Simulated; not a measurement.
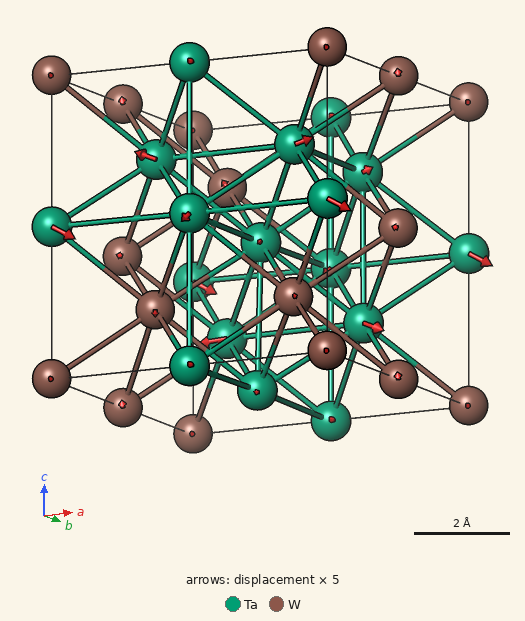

A relaxation of a crystal of Ta5W3 (a generated structure, set up in P1) (coarse preliminary run). The starting structure is drawn; red arrows show the displacements (the part carried along by the change of the cell is left out), magnified 5 times.

The picture is a ball-and-stick view of the cell of the calculation, seen from a free direction.

Case: elements placed on the bcc lattice with like neighbours.

These are results of an electronic-structure code, DFT PBE, scalar-relativistic, plane waves, PAW, not measurements. Set-up: plane-wave cutoff 420 eV; k-point mesh 2 × 2 × 2; occupations gaussian; smearing width 0.1 eV; mesh shifted by (0.5, 0.5, 0.5); no spin polarisation; cell and atoms relaxed; force threshold 0.04 eV/Å; at most 50 steps.

> Describe the change and its energy.

Over 4 accepted moves (6 points after the start) the energy falls by 29.4 meV per atom. The largest force component goes from 1.1 to 0.038 eV/Å. Pressure: 1.73 GPa at the start and 0.03 GPa at the end. The line search rejected the trial step at point 1 of the run, counted from 0. At 1 point the geometry stayed and the basis and grid were re-selected for the new cell (energy shift of 0.1 meV per atom at most each time). A Ta atom moves most relative to the cell: 0.13 Å roughly along [−2 −1 0]. By element the largest moves are Ta 0.13 Å, W 0.04 Å. Cell: a 6.539 → 6.590 Å (+0.8 %), b 6.539 → 6.544 Å (+0.1 %), c 6.539 → 6.546 Å (+0.1 %), α 90.0° → 89.6°, β 90.0° → 89.9°. Volume +1.0 %. Some distances before and after: Ta–Ta 3.262 → 3.508 Å, Ta–Ta 3.299 → 3.507 Å, Ta–Ta 3.278 → 3.082 Å, Ta–Ta 3.272 → 3.450 Å. The space group, which depends on the tolerance, stays P1 (No. 1).

Limits of the set-up: the k-point mesh may be coarse for a cell with partly filled bands.

Cost: the PBE cell relaxation behind this (16 atoms in its input) took 33 s (wall time) on 4 threads of Intel Xeon Platinum 8259CL (Skylake/Cascade Lake), with a peak memory of 1 GiB. Launch command: `dft run input.yaml --threads 4 --pin off --max-ram 9216MiB --backend cpu --events-out ev --progress --plain --runs-dir out`. The host was shared, and the program was a development build.
